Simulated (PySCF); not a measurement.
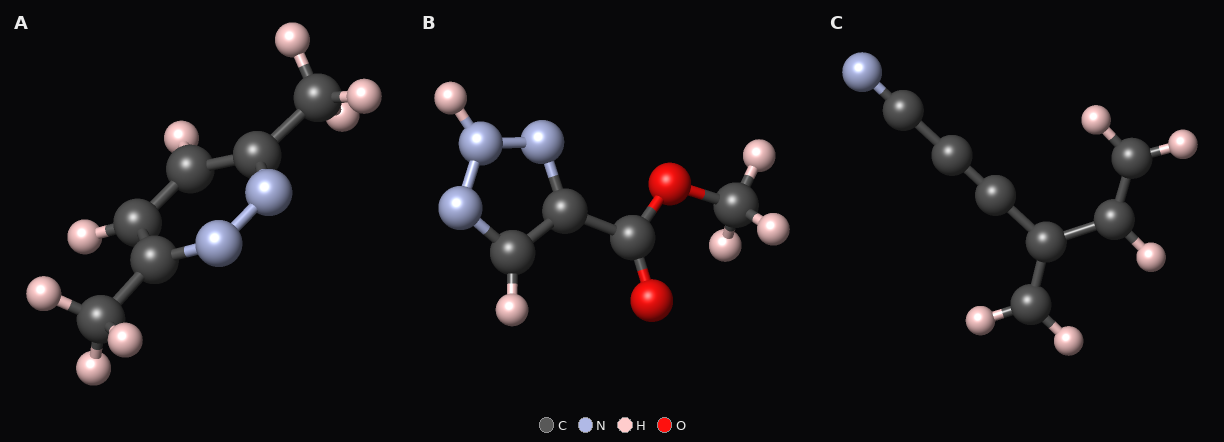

(Drawn from a calculation with PySCF.)

> Match each picture to its SMILES.
(1) Cc1ccc(C)nn1
(2) C=CC(=C)C#CC#N
(3) COC(=O)c1cn[nH]n1

A is (1), B is (3), C is (2).

Cost: 3 timed runs behind this (inputs of 13 to 16 atoms) took 31 to 43 s of wall time each, on one thread of Arm Neoverse V1 or Arm Neoverse V2. The hosts were shared, so the times are rough.
